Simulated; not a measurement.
# A low-energy model for TiO2 (1T sheet): bands, U and J, part 2 of 3

Wanted: the parameters of a Hubbard-Kanamori model for TiO2 (1T sheet).

Non-magnetic PBEsol, then constrained RPA, plane waves, PAW.

So far. Step 2 (PBEsol bands and orbital weights): The gap is indirect, with the least direct gap 0.15 eV higher. Step 3 (Constrained RPA: Ti t2g, bands c1 to c3, 6×6×1 mesh …): On the Ti t2g shell, screening brings the on-site interaction from 15.7 eV down to U = 4.45 eV.

### 4. Constrained RPA: Ti d, bands c1 to c5, 6×6×1 mesh, medium accuracy

Level of this step: constrained RPA on PBEsol, plane waves, PAW.

The input, input.yaml:

```yaml
crystal:
  lattice:
    - [0.0, 2.09137649, 2.09137649]
    - [2.09137649, -2.09137649, 0.0]
    - [16.48760825, 16.48760825, -16.48760825]
  atoms:
    - { symbol: Ti, position: [0.0, 0.0, 0.3217853089] }
    - { symbol: O, position: [0.3333333333, 0.6666666667, 0.3554249947] }
    - { symbol: O, position: [0.6666666667, 0.3333333333, 0.2881456232] }
  periodic: [true, true, false]
kpoints:
  mp_grid: { grid: [12, 12, 1] }
hamiltonian:
  xc: pbesol
scf:
  occupations: { method: gaussian, width: 0.08 }
  n_extra_bands: 19
  max_iter: 150
  lower_state_search: "off"
output:
  crpa:
    kmesh: [6, 6, 1]
    target_bands: [c1, c5]
    projections: [{ species: Ti, l: d, shell: 3 }]
  local_orbitals:
    kmesh: [12, 12, 1]
    orbitals: [{ species: Ti, l: d, shell: 3 }]
    window: { bands: [c1, c5] }
    seedname: lo
```

Started as:

```sh
$ dft run input.yaml --threads 4 --pin off --max-ram 14745MiB --backend cpu --events-out ev --progress --plain --runs-dir out
```

Numbers of over 12 decimals in the logs are rounded to 6 here.

Log:

```text
[...]
Crystal: 3 atoms, lattice volume = 216.343 Å³
Basis set: ecut = 420 eV, 4151 PW (Γ)
Bands: 31, of which v1, the nominal top of the filled ones, is band 12 counted from 1 (11 counted from 0)
Symmetry: 12 space group operations
[...]
k-points: 19 of 144
[...]
SCF iter   1: F=—  HF=-3599.433098 eV  |F-HF|=—  |Δ(HF+E_count)|=         —  Δρ=7.34e-3  dr2=1.01e-1  ethr=1.77e-3  ⟨swp⟩=9.6  Hψ=3983  notcnv=0  defer=138
[...]
SCF iter   8: F=-3599.413443 eV  HF=-3599.413443 eV  |F-HF|=2.96e-8  |Δ(HF+E_count)|=   8.81e-7  Δρ=5.22e-6  dr2=4.08e-8  ethr=4.17e-10  ⟨swp⟩=20.3  Hψ=6150  notcnv=0
SCF 1 converged in 8 iterations: F = -3599.413443 eV  dr2 = 4.08e-8
[...]
cRPA screening: q 1/36
cRPA screening: q 2/36
cRPA screening: q 8/36 (q-point 3)
cRPA screening: q 14/36 (q-point 4)
cRPA screening: q 17/36 (q-point 8)
cRPA screening: q 23/36 (q-point 9)
cRPA screening: q 35/36 (q-point 15)
SCF converged after 8 iterations
Free energy (F): -3599.413443 eV
[...]
Internal energy: -3599.413443 eV  (E = F + TS)
E sigma→0 (E₀):  -3599.413443 eV
Fermi energy:    -6.967571 eV
[...]
--- Band table (eV; the first three rows and the last of 19) ---
  k-point 0: bands = [... 8 lower, -12.0771, -9.0471, -8.5112, -8.5112, -5.5685, -5.5685, -3.7654, -1.1840 (-1.1840°), ... 15 higher]
  k-point 1: bands = [... 8 lower, -12.0012, -8.9619, -8.8094, -8.6748, -5.4649, -5.3904, -3.7923, -1.4521 (-1.4521°), ... 15 higher]
  k-point 2: bands = [... 8 lower, -11.7503, -9.7255, -9.0285, -8.5540, -5.2923, -5.0083, -3.8844, -1.9168, ... 15 higher]
  k-point 18: bands = [... 8 lower, -11.1868, -9.8371, -9.8371, -9.4373, -5.3320, -4.2187, -4.2187, -1.7604, ... 15 higher]
  ° read free of the cell's end (the report's vacuum.weakly_bound_levels)
[...]
χ-basis size per q: N_G = 763..798
[...]
Site 0, 3D, 5 of 5 d orbitals (Wannier functions 1, 2, 3, 4, 5; wannier90's mr 1, 2, 3, 4, 5):
      screened: U = 4.4981 eV, U' = 3.6846 eV, J = 0.3874 eV
      screened d-shell averages: U_bar = F0 = 3.8473 eV, J_bar = 0.5501 eV
      screened, to within: U = 7.6e-3 eV, U' = 7.5e-3 eV, J = 5.4e-4 eV
      screened d-shell averages, to within: U_bar = 6.6e-3 eV, J_bar = 7.8e-4 eV
      bare: V = 15.8894 eV, V' = 14.7672 eV, J = 0.5182 eV
      bare d-shell averages: V_bar = F0 = 14.9916 eV, J_bar = 0.7427 eV
[...]
```

Wall time 76 s (4 threads of Arm Neoverse V1, shared host); peak memory 1.4 GiB.

This step gave:

* U: 4.498 eV
* U prime (inter-orbital): 3.685 eV
* J: 0.3874 eV
* bare V: 15.89 eV
* bare J: 0.5182 eV
* stated bound on U: 0.007518 eV
* U over bare V: 0.2831
* electrons in the window: 0
* head of the constrained inverse dielectric matrix: 0.6698
* least eigenvalue of the projection's overlap: 0.5915
* target functions: 5
* bands in the sums: 34
* r.m.s. miss of the model bands: 3.63e-4 eV
* width of the target bands: 4.385 eV
* weight of the projected orbitals in the window: 0.7554

On the Ti d shell, screening brings the on-site interaction from 15.9 eV down to U = 4.50 eV.

Kanamori averages over each shell's functions. Crpa shells, by row:

```csv
site,element,shell,orbitals,U (eV),U' (eV),J (eV),bare V (eV),bare V' (eV),bare J (eV),bound on U (eV)
1,Ti,3D,5,4.498,3.685,0.3874,15.89,14.77,0.5182,0.007518
```

Density-density elements U_iijj, eV. U matrix, by row:

```csv
orbital,Ti1 dz2,Ti1 dxz,Ti1 dyz,Ti1 dx2-y2,Ti1 dxy
Ti1 dz2,4.425,3.819,3.819,3.506,3.525
Ti1 dxz,3.819,4.547,3.671,3.623,3.671
Ti1 dyz,3.819,3.671,4.547,3.623,3.671
Ti1 dx2-y2,3.506,3.623,3.623,4.425,3.917
Ti1 dxy,3.525,3.671,3.671,3.917,4.547
```

Exchange elements U_ijji, eV. J matrix, by row:

```csv
orbital,Ti1 dz2,Ti1 dxz,Ti1 dyz,Ti1 dx2-y2,Ti1 dxy
Ti1 dz2,-,0.312,0.312,0.459,0.442
Ti1 dxz,0.312,-,0.427,0.399,0.427
Ti1 dyz,0.312,0.427,-,0.399,0.427
Ti1 dx2-y2,0.459,0.399,0.399,-,0.268
Ti1 dxy,0.442,0.427,0.427,0.268,-
```

Projected local orbitals of the target window. Electronic bands along the path, in eV, zero at the Fermi level; # counts the bands kept:

```csv
point,#1,#2,#3,#4
Γ,1.40,1.40,3.20,5.78
M,1.65,2.51,2.59,5.28
K,1.64,2.75,2.75,5.21
Γ,1.40,1.40,3.20,5.78
```

The same for Kohn-Sham, solved directly:

```csv
point,#1,#2,#3,#4
Γ,1.40,1.40,3.20,5.78
M,1.65,2.51,2.59,5.28
K,1.64,2.75,2.75,5.21
Γ,1.40,1.40,3.20,5.78
```

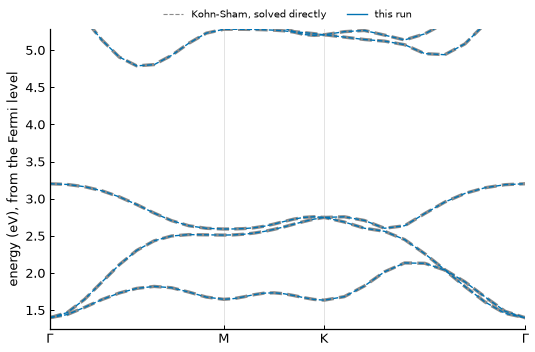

Electronic bands along the path; dashed: Kohn-Sham, solved directly.

Onsite levels, by row:

```csv
orbital,level less Fermi level (eV)
Ti1 dz2,5.153
Ti1 dxz,2.402
Ti1 dyz,2.402
Ti1 dx2-y2,5.153
Ti1 dxy,2.402
```

Largest distinct elements between sites. Hoppings, by row:

```csv
from,to,cell,distance (Å),t (eV)
Ti1 dxy,Ti1 dz2,0 1 0,2.958,0.3009
Ti1 dx2-y2,Ti1 dxz,-1 -1 0,2.958,0.2606
Ti1 dxz,Ti1 dz2,1 1 0,2.958,0.1505
Ti1 dxy,Ti1 dyz,-1 -1 0,2.958,-0.1263
Ti1 dxz,Ti1 dxz,1 1 0,2.958,-0.0989
Ti1 dx2-y2,Ti1 dx2-y2,0 -2 0,5.915,0.0985
Ti1 dz2,Ti1 dz2,0 -1 0,2.958,-0.0965
Ti1 dz2,Ti1 dx2-y2,1 0 0,2.958,0.0707
Ti1 dxz,Ti1 dxy,0 1 0,2.958,-0.0701
Ti1 dx2-y2,Ti1 dx2-y2,0 1 0,2.958,0.0667
Ti1 dz2,Ti1 dz2,2 0 0,5.915,0.0637
Ti1 dz2,Ti1 dx2-y2,-2 0 0,5.915,0.0602
```

### 5. Constrained RPA: Ti t2g + anion p, bands v6 to c3, 6×6×1 mesh, medium accuracy

input.yaml, the sections that differ from step 4:

```yaml
output:
  crpa:
    kmesh: [6, 6, 1]
    target_bands: [v6, c3]
    projections:
      - { species: Ti, l: d, shell: 3, orbitals: [dxz, dyz, dxy] }
      - { species: O, l: p, shell: 2 }
  local_orbitals:
    kmesh: [12, 12, 1]
    orbitals:
      - { species: Ti, l: d, shell: 3, orbitals: [dxz, dyz, dxy] }
      - { species: O, l: p, shell: 2 }
    window: { bands: [v6, c3] }
    seedname: lo
# crystal, kpoints, hamiltonian, scf: as in step 4
```

Log:

```text
[...]
Crystal: 3 atoms, lattice volume = 216.343 Å³
Basis set: ecut = 420 eV, 4151 PW (Γ)
Bands: 31, of which v1, the nominal top of the filled ones, is band 12 counted from 1 (11 counted from 0)
Symmetry: 12 space group operations
[...]
k-points: 19 of 144
[...]
SCF iter   1: F=—  HF=-3599.433098 eV  |F-HF|=—  |Δ(HF+E_count)|=         —  Δρ=7.34e-3  dr2=1.01e-1  ethr=1.77e-3  ⟨swp⟩=9.6  Hψ=3983  notcnv=0  defer=138
[...]
SCF iter   8: F=-3599.413443 eV  HF=-3599.413443 eV  |F-HF|=2.96e-8  |Δ(HF+E_count)|=   8.81e-7  Δρ=5.22e-6  dr2=4.08e-8  ethr=4.17e-10  ⟨swp⟩=20.3  Hψ=6150  notcnv=0
SCF 1 converged in 8 iterations: F = -3599.413443 eV  dr2 = 4.08e-8
[...]
cRPA screening: q 1/36
cRPA screening: q 2/36
cRPA screening: q 6/36 (q-point 3)
cRPA screening: q 10/36 (q-point 4)
cRPA screening: q 12/36 (q-point 8)
cRPA screening: q 14/36 (q-point 9)
cRPA screening: q 18/36 (q-point 10)
cRPA screening: q 22/36 (q-point 11)
cRPA screening: q 26/36 (q-point 12)
cRPA screening: q 28/36 (q-point 15)
cRPA screening: q 30/36 (q-point 16)
cRPA screening: q 34/36 (q-point 17)
cRPA screening: q 36/36 (q-point 22)
SCF converged after 8 iterations
Free energy (F): -3599.413443 eV
[...]
Internal energy: -3599.413443 eV  (E = F + TS)
E sigma→0 (E₀):  -3599.413443 eV
Fermi energy:    -6.967571 eV
[...]
--- Band table (eV; the first three rows and the last of 19) ---
  k-point 0: bands = [... 8 lower, -12.0771, -9.0471, -8.5112, -8.5112, -5.5685, -5.5685, -3.7654, -1.1840 (-1.1840°), ... 15 higher]
  k-point 1: bands = [... 8 lower, -12.0012, -8.9619, -8.8094, -8.6748, -5.4649, -5.3904, -3.7923, -1.4521 (-1.4521°), ... 15 higher]
  k-point 2: bands = [... 8 lower, -11.7503, -9.7255, -9.0285, -8.5540, -5.2923, -5.0083, -3.8844, -1.9168, ... 15 higher]
  k-point 18: bands = [... 8 lower, -11.1868, -9.8371, -9.8371, -9.4373, -5.3320, -4.2187, -4.2187, -1.7604, ... 15 higher]
  ° read free of the cell's end (the report's vacuum.weakly_bound_levels)
[...]
χ-basis size per q: N_G = 763..798
[...]
Each shell's averages of U are screened by what lies outside the whole window alone: parameters of one model of all the shells.
    Site 0, 3D, 3 of 5 d orbitals (Wannier functions 1, 2, 3; wannier90's mr 2, 3, 5):
      screened: U = 8.1058 eV, U' = 6.9918 eV, J = 0.5560 eV
      screened, to within: U = 1.9e-2 eV, U' = 1.9e-2 eV, J = 8.2e-4 eV
      bare: V = 18.1772 eV, V' = 16.7947 eV, J = 0.6908 eV
    Site 1, 2P, 3 of 3 p orbitals (Wannier functions 4, 5, 6; wannier90's mr 1, 2, 3):
      screened: U = 8.1745 eV, U' = 6.7380 eV, J = 0.6798 eV
      screened, to within: U = 3.1e-2 eV, U' = 3.1e-2 eV, J = 1.2e-3 eV
      bare: V = 18.5612 eV, V' = 16.6678 eV, J = 0.8934 eV
    Site 2, 2P, 3 of 3 p orbitals (Wannier functions 7, 8, 9; wannier90's mr 1, 2, 3):
      screened: U = 8.1745 eV, U' = 6.7380 eV, J = 0.6798 eV
      screened, to within: U = 3.1e-2 eV, U' = 3.1e-2 eV, J = 1.2e-3 eV
      bare: V = 18.5612 eV, V' = 16.6678 eV, J = 0.8934 eV
[...]
```

It took 2.8 min on 4 threads; peak memory 1.4 GiB.

Numbers from this step:

```
U                                                 : 8.106 eV
U prime (inter-orbital)                           : 6.992 eV
J                                                 : 0.5560 eV
bare V                                            : 18.18 eV
bare J                                            : 0.6908 eV
stated bound on U                                 : 0.01838 eV
U over bare V                                     : 0.4459
electrons in the window                           : 12
head of the constrained inverse dielectric matrix : 0.8146
least eigenvalue of the projection's overlap      : 0.5609
target functions                                  : 9
bands in the sums                                 : 30
r.m.s. miss of the model bands                    : 3.01e-5 eV
width of the target bands                         : 9.228 eV
weight of the projected orbitals in the window    : 0.9655
```

On the Ti t2g shell, screening brings the on-site interaction from 18.2 eV down to U = 8.11 eV.

Kanamori averages over each shell's functions. Crpa shells, by row:

```csv
site,element,shell,orbitals,U (eV),U' (eV),J (eV),bare V (eV),bare V' (eV),bare J (eV),bound on U (eV)
1,Ti,3D,3,8.106,6.992,0.556,18.18,16.79,0.6908,0.01838
2,O,2P,3,8.174,6.738,0.6798,18.56,16.67,0.8934,0.03029
3,O,2P,3,8.174,6.738,0.6798,18.56,16.67,0.8934,0.03029
```

Projected local orbitals of the target window. Electronic bands along the path, in eV, zero at the Fermi level; v1 is the highest filled band, c1 the lowest empty one:

```csv
point,v4,v3,v2,v1,c1,c2,c3
Γ,-5.11,-2.08,-1.54,-1.54,1.40,1.40,3.20
M,-3.99,-3.15,-2.58,-2.06,1.65,2.51,2.59
K,-4.22,-2.87,-2.87,-2.47,1.64,2.75,2.75
Γ,-5.11,-2.08,-1.54,-1.54,1.40,1.40,3.20
```

The same for Kohn-Sham, solved directly:

```csv
point,v4,v3,v2,v1,c1,c2,c3
Γ,-5.11,-2.08,-1.54,-1.54,1.40,1.40,3.20
M,-3.99,-3.15,-2.58,-2.06,1.65,2.51,2.59
K,-4.22,-2.87,-2.87,-2.47,1.64,2.75,2.75
Γ,-5.11,-2.08,-1.54,-1.54,1.40,1.40,3.20
```

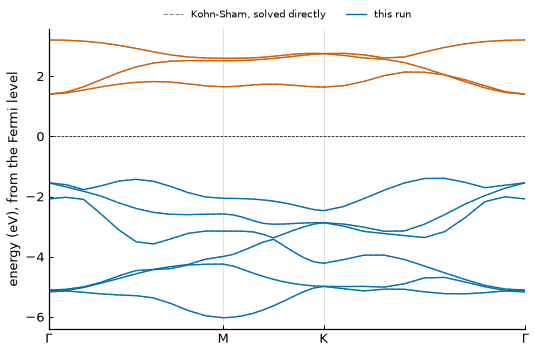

Electronic bands along the path; lines of filled and empty bands in two colours; dashed: Kohn-Sham, solved directly.

(Part 2 of 3 ends here.)

[Paths, hosts, dates, memory and timing lines, banners, echoed tables and standing remarks are left out of the program output.]

[Logs are printed without paths, hosts, clocks, repeated set-up lines and the standing remarks that a program may print on its own settings, such as how far it seeks lower states.]

[Runs of the session that timed out or met a known fault of the program may be left out.]

[Hosts, paths, dates, database ids (printed as entryN), source tags and the programs' standing remarks are cut or masked in the printed files.]
